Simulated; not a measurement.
# Run report: SO$_{2}$ (charge +1), geometry relaxation (part 1 of 2)

System: SO$_{2}$, charge +1, multiplicity 2.
Method: CCSD(T)/cc-pVDZ, UHF.

The geometry was optimised with CCSD(T)/cc-pVDZ. Figures and captions count atoms from 1; the log counts them from 0 in places.

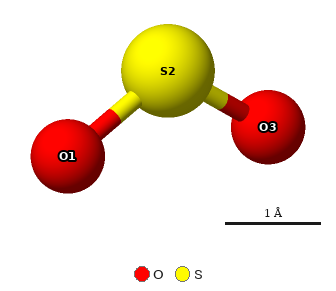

**Figure 1.** The structure as given in the input (ball-and-stick view, seen at a tilt; atoms are numbered from 1 in the order of the input).

Input
```yaml
crystal:
  periodic: [false, false, false]
  atoms:
    - {symbol: O, position_ang: [-1.010385, 0.665523, -0.476939]}
    - {symbol: S, position_ang: [0.283121, 0.375415, 0.196216]}
    - {symbol: O, position_ang: [0.727263, -1.040938, 0.280723]}
basis:
  gaussian:
    orbitals: cc-pVDZ
total_charge: 1
magnetization:
  spin_polarized: true
  initial_magnetization: 1
correlation:
  method: ccsd_t
accuracy: high
scf:
  omitted_lower_state_checks: [cluster_reference]
relax: {}
```

Command:
```bash
dft run run.yaml --threads 1 --pin off --max-ram 3480MiB --events-out events.jsonl --progress --plain --runs-dir runs
```

Log
```
The last accepted step is kept in runs//last_step.txt (removed where the run ends without a failure and the disk answers)
Functional definition: HF
  name "HF"
  exchange = exact_x
  correlation = 0
these checks for a lower state are left out or cut short: cluster_reference
935 factors; integrals over basis functions are off by at most 2.2e-9 eV
mean field evaluation 1: about -14869.4485 eV, gradient 4.3e1 eV
mean field evaluation 2: about -14869.4528 eV, gradient 4.3e1 eV
mean field evaluation 4: about -14877.2286 eV, gradient 3.1e0 eV
mean field evaluation 8: about -14877.4691 eV, gradient 2.3e-1 eV
mean field evaluation 16: about -14877.4728 eV, gradient 1.2e-2 eV
mean field evaluation 32: about -14878.5491 eV, gradient 1.4e-2 eV
mean field evaluation 64: about -14877.4728 eV, gradient 2.9e-3 eV
mean field evaluation 96: about -14877.4728 eV, gradient 2.6e-8 eV
mean field evaluation 128: about -14877.3069 eV, gradient 2.0e0 eV
mean field evaluation 160: about -14878.7219 eV, gradient 3.4e-1 eV
mean field -14878.72430136 eV, -546.7830329135 hartree, gradient 2.6e-8 eV, S^2 1.202643; 12 other end points of the search recorded, 0 dependent functions left out
7 core orbitals not correlated: weight in the atoms' cores, before any rotation towards them, 1.000 or more for the frozen orbitals, at most 0.000 for the correlated occupied ones
reference -14878.72430136 eV, -546.7830329135 hartree; 9, 8 occupied and 30, 31 virtual orbitals, 935 factors
second order -11.20535486 eV of doubles, -0.00000000 eV of singles
cycle   1  -11.55063566 eV  change   -3.5e-1 eV  update   1.3e-1
cycle   2  -12.09491931 eV  change   -5.4e-1 eV  update   5.6e-2
cycle   3  -12.42384159 eV  change   -3.3e-1 eV  update   4.6e-2
cycle   4  -12.51134918 eV  change   -8.8e-2 eV  update   2.2e-2
cycle   5  -12.52773813 eV  change   -1.6e-2 eV  update   8.4e-3
cycle   6  -12.54569554 eV  change   -1.8e-2 eV  update   4.0e-3
cycle   7  -12.54820184 eV  change   -2.5e-3 eV  update   1.4e-3
cycle   8  -12.54891199 eV  change   -7.1e-4 eV  update   4.8e-4
cycle   9  -12.54892459 eV  change   -1.3e-5 eV  update   1.6e-4
cycle  10  -12.54889244 eV  change    3.2e-5 eV  update   6.1e-5
cycle  11  -12.54889901 eV  change   -6.6e-6 eV  update   2.3e-5
cycle  12  -12.54889424 eV  change    4.8e-6 eV  update   9.5e-6
cycle  13  -12.54889558 eV  change   -1.3e-6 eV  update   3.7e-6
cycle  14  -12.54889059 eV  change    5.0e-6 eV  update   1.9e-6
cycle  15  -12.54888988 eV  change    7.2e-7 eV  update   8.1e-7
cycle  16  -12.54888929 eV  change    5.9e-7 eV  update   3.3e-7
cycle  17  -12.54888926 eV  change    2.9e-8 eV  update   1.8e-7
cycle  18  -12.54888905 eV  change    2.1e-7 eV  update   1.0e-7
cycle  19  -12.54888894 eV  change    1.1e-7 eV  update   6.1e-8
cycle  20  -12.54888839 eV  change    5.5e-7 eV  update   1.3e-7
cycle  21  -12.54888830 eV  change    9.5e-8 eV  update   6.2e-8
cycle  22  -12.54888813 eV  change    1.6e-7 eV  update   3.1e-8
cycle  23  -12.54888806 eV  change    7.2e-8 eV  update   1.6e-8
cycle  24  -12.54888803 eV  change    3.3e-8 eV  update   7.4e-9
cycle  25  -12.54888801 eV  change    1.4e-8 eV  update   3.6e-9
cycle  26  -12.54888801 eV  change    4.1e-9 eV  update   1.4e-9
cycle  27  -12.54888801 eV  change    1.5e-9 eV  update  5.6e-10
perturbative correction -0.47631633 eV, -0.0175043022 hartree
the calculation of the forces begins
relax step   1: F+E_penalty+E_count = -14891.74950570 eV  Δ(F+E_penalty+E_count) = +0.000e0 eV  max|allowed force component| = 3.272e0 eV/Å  Δτ_max = 0.0000 Å  (638 SCF iters, accepted)
these checks for a lower state are left out or cut short: starts, cluster_reference, orbital_swaps, neighbouring_geometries, increment
935 factors; integrals over basis functions are off by at most 2.3e-9 eV
mean field evaluation 192: about -14878.8519 eV, gradient 3.4e-2 eV
mean field -14878.85833976 eV, -546.7879587338 hartree, gradient 8.7e-8 eV, S^2 1.238196; 0 other end points of the search recorded, 0 dependent functions left out
7 core orbitals not correlated: weight in the atoms' cores, before any rotation towards them, 1.000 or more for the frozen orbitals, at most 0.000 for the correlated occupied ones
reference -14878.85833976 eV, -546.7879587338 hartree; 9, 8 occupied and 30, 31 virtual orbitals, 935 factors
second order -11.18003185 eV of doubles, -0.00000000 eV of singles
cycle   1  -11.53442916 eV  change   -3.5e-1 eV  update   1.3e-1
cycle   2  -12.07655157 eV  change   -5.4e-1 eV  update   5.6e-2
cycle   3  -12.40723579 eV  change   -3.3e-1 eV  update   4.7e-2
cycle   4  -12.50462928 eV  change   -9.7e-2 eV  update   2.4e-2
cycle   5  -12.52790607 eV  change   -2.3e-2 eV  update   9.6e-3
cycle   6  -12.54917265 eV  change   -2.1e-2 eV  update   4.6e-3
cycle   7  -12.55270932 eV  change   -3.5e-3 eV  update   1.7e-3
cycle   8  -12.55358348 eV  change   -8.7e-4 eV  update   5.8e-4
cycle   9  -12.55358711 eV  change   -3.6e-6 eV  update   1.9e-4
cycle  10  -12.55355706 eV  change    3.0e-5 eV  update   7.7e-5
cycle  11  -12.55356721 eV  change   -1.0e-5 eV  update   2.8e-5
cycle  12  -12.55356052 eV  change    6.7e-6 eV  update   1.2e-5
cycle  13  -12.55356165 eV  change   -1.1e-6 eV  update   4.5e-6
cycle  14  -12.55355485 eV  change    6.8e-6 eV  update   2.3e-6
cycle  15  -12.55355418 eV  change    6.7e-7 eV  update   1.0e-6
cycle  16  -12.55355370 eV  change    4.8e-7 eV  update   4.1e-7
cycle  17  -12.55355374 eV  change   -3.2e-8 eV  update   2.0e-7
cycle  18  -12.55355369 eV  change    4.7e-8 eV  update   1.1e-7
cycle  19  -12.55355354 eV  change    1.5e-7 eV  update   6.9e-8
cycle  20  -12.55355340 eV  change    1.3e-7 eV  update   5.0e-8
cycle  21  -12.55355260 eV  change    8.1e-7 eV  update   1.2e-7
cycle  22  -12.55355245 eV  change    1.5e-7 eV  update   5.9e-8
cycle  23  -12.55355228 eV  change    1.7e-7 eV  update   3.0e-8
cycle  24  -12.55355220 eV  change    8.4e-8 eV  update   1.7e-8
cycle  25  -12.55355217 eV  change    3.1e-8 eV  update   7.5e-9
cycle  26  -12.55355215 eV  change    1.5e-8 eV  update   3.3e-9
cycle  27  -12.55355215 eV  change    3.8e-9 eV  update   1.3e-9
cycle  28  -12.55355215 eV  change   8.7e-10 eV  update  5.3e-10
perturbative correction -0.48696226 eV, -0.0178955330 hartree
the calculation of the forces begins
relax step   2: F+E_penalty+E_count = -14891.89885417 eV  Δ(F+E_penalty+E_count) = -1.493e-1 eV  max|allowed force component| = 2.044e0 eV/Å  Δτ_max = 0.0262 Å  (51 SCF iters, accepted)
these checks for a lower state are left out or cut short: starts, cluster_reference, orbital_swaps, neighbouring_geometries, increment
935 factors; integrals over basis functions are off by at most 2.3e-9 eV
mean field -14878.98147542 eV, -546.7924838858 hartree, gradient 7.3e-8 eV, S^2 1.296697; 0 other end points of the search recorded, 0 dependent functions left out
7 core orbitals not correlated: weight in the atoms' cores, before any rotation towards them, 1.000 or more for the frozen orbitals, at most 0.000 for the correlated occupied ones
reference -14878.98147542 eV, -546.7924838858 hartree; 9, 8 occupied and 30, 31 virtual orbitals, 935 factors
second order -11.11761467 eV of doubles, -0.00000000 eV of singles
cycle   1  -11.49632525 eV  change   -3.8e-1 eV  update   1.3e-1
cycle   2  -12.02932044 eV  change   -5.3e-1 eV  update   5.6e-2
cycle   3  -12.35365622 eV  change   -3.2e-1 eV  update   4.8e-2
cycle   4  -12.46092769 eV  change   -1.1e-1 eV  update   2.6e-2
cycle   5  -12.49882186 eV  change   -3.8e-2 eV  update   1.2e-2
cycle   6  -12.52636680 eV  change   -2.8e-2 eV  update   5.7e-3
cycle   7  -12.53220034 eV  change   -5.8e-3 eV  update   2.1e-3
cycle   8  -12.53352136 eV  change   -1.3e-3 eV  update   8.0e-4
cycle   9  -12.53353864 eV  change   -1.7e-5 eV  update   2.6e-4
cycle  10  -12.53351025 eV  change    2.8e-5 eV  update   1.1e-4
cycle  11  -12.53353834 eV  change   -2.8e-5 eV  update   4.0e-5
cycle  12  -12.53352569 eV  change    1.3e-5 eV  update   1.7e-5
cycle  13  -12.53352536 eV  change    3.3e-7 eV  update   6.1e-6
cycle  14  -12.53351469 eV  change    1.1e-5 eV  update   3.0e-6
cycle  15  -12.53351337 eV  change    1.3e-6 eV  update   1.5e-6
cycle  16  -12.53351328 eV  change    9.6e-8 eV  update   6.5e-7
cycle  17  -12.53351375 eV  change   -4.7e-7 eV  update   3.3e-7
cycle  18  -12.53351393 eV  change   -1.7e-7 eV  update   1.7e-7
cycle  19  -12.53351383 eV  change    9.5e-8 eV  update   9.1e-8
cycle  20  -12.53351369 eV  change    1.4e-7 eV  update   7.3e-8
cycle  21  -12.53351356 eV  change    1.3e-7 eV  update   5.2e-8
cycle  22  -12.53351296 eV  change    5.9e-7 eV  update   1.2e-7
cycle  23  -12.53351282 eV  change    1.5e-7 eV  update   6.8e-8
cycle  24  -12.53351260 eV  change    2.2e-7 eV  update   4.1e-8
cycle  25  -12.53351250 eV  change    9.7e-8 eV  update   2.4e-8
cycle  26  -12.53351243 eV  change    6.7e-8 eV  update   1.3e-8
cycle  27  -12.53351242 eV  change    1.4e-8 eV  update   5.5e-9
cycle  28  -12.53351241 eV  change    4.9e-9 eV  update   2.8e-9
cycle  29  -12.53351241 eV  change    3.0e-9 eV  update   1.5e-9
cycle  30  -12.53351241 eV  change    2.1e-9 eV  update  7.6e-10
cycle  31  -12.53351241 eV  change   6.7e-10 eV  update  4.2e-10
perturbative correction -0.50077523 eV, -0.0184031504 hartree
the calculation of the forces begins
relax step   3: F+E_penalty+E_count = -14892.01576306 eV  Δ(F+E_penalty+E_count) = -1.169e-1 eV  max|allowed force component| = 1.665e-1 eV/Å  Δτ_max = 0.0659 Å  (56 SCF iters, accepted)
these checks for a lower state are left out or cut short: starts, cluster_reference, orbital_swaps, neighbouring_geometries, increment
935 factors; integrals over basis functions are off by at most 2.3e-9 eV
mean field -14878.98882246 eV, -546.7927538846 hartree, gradient 7.2e-8 eV, S^2 1.292373; 0 other end points of the search recorded, 0 dependent functions left out
7 core orbitals not correlated: weight in the atoms' cores, before any rotation towards them, 1.000 or more for the frozen orbitals, at most 0.000 for the correlated occupied ones
reference -14878.98882246 eV, -546.7927538846 hartree; 9, 8 occupied and 30, 31 virtual orbitals, 935 factors
second order -11.11588015 eV of doubles, -0.00000000 eV of singles
cycle   1  -11.49513910 eV  change   -3.8e-1 eV  update   1.3e-1
cycle   2  -12.02789340 eV  change   -5.3e-1 eV  update   5.6e-2
cycle   3  -12.35199705 eV  change   -3.2e-1 eV  update   4.8e-2
cycle   4  -12.45860672 eV  change   -1.1e-1 eV  update   2.6e-2
cycle   5  -12.49542600 eV  change   -3.7e-2 eV  update   1.2e-2
cycle   6  -12.52240251 eV  change   -2.7e-2 eV  update   5.7e-3
cycle   7  -12.52807573 eV  change   -5.7e-3 eV  update   2.1e-3
cycle   8  -12.52934822 eV  change   -1.3e-3 eV  update   7.8e-4
cycle   9  -12.52936775 eV  change   -2.0e-5 eV  update   2.6e-4
cycle  10  -12.52933979 eV  change    2.8e-5 eV  update   1.1e-4
cycle  11  -12.52936618 eV  change   -2.6e-5 eV  update   3.9e-5
cycle  12  -12.52935344 eV  change    1.3e-5 eV  update   1.6e-5
cycle  13  -12.52935360 eV  change   -1.6e-7 eV  update   5.9e-6
cycle  14  -12.52934317 eV  change    1.0e-5 eV  update   2.9e-6
cycle  15  -12.52934199 eV  change    1.2e-6 eV  update   1.4e-6
cycle  16  -12.52934180 eV  change    1.9e-7 eV  update   6.3e-7
cycle  17  -12.52934222 eV  change   -4.2e-7 eV  update   3.2e-7
cycle  18  -12.52934233 eV  change   -1.1e-7 eV  update   1.7e-7
cycle  19  -12.52934221 eV  change    1.3e-7 eV  update   9.5e-8
cycle  20  -12.52934204 eV  change    1.7e-7 eV  update   6.5e-8
cycle  21  -12.52934152 eV  change    5.2e-7 eV  update   1.2e-7
cycle  22  -12.52934138 eV  change    1.3e-7 eV  update   6.4e-8
cycle  23  -12.52934121 eV  change    1.7e-7 eV  update   3.7e-8
cycle  24  -12.52934110 eV  change    1.1e-7 eV  update   2.2e-8
cycle  25  -12.52934105 eV  change    5.1e-8 eV  update   9.4e-9
cycle  26  -12.52934103 eV  change    1.4e-8 eV  update   3.8e-9
cycle  27  -12.52934103 eV  change    4.7e-9 eV  update   1.7e-9
cycle  28  -12.52934103 eV  change    1.1e-9 eV  update  8.2e-10
cycle  29  -12.52934103 eV  change   8.9e-10 eV  update  4.7e-10
perturbative correction -0.49867030 eV, -0.0183257956 hartree
the calculation of the forces begins
```

Cost: the run behind this (3 atoms in its input) took 93 s of wall time on one thread of Arm Neoverse V1. The host was shared with other jobs. The program was a development build.
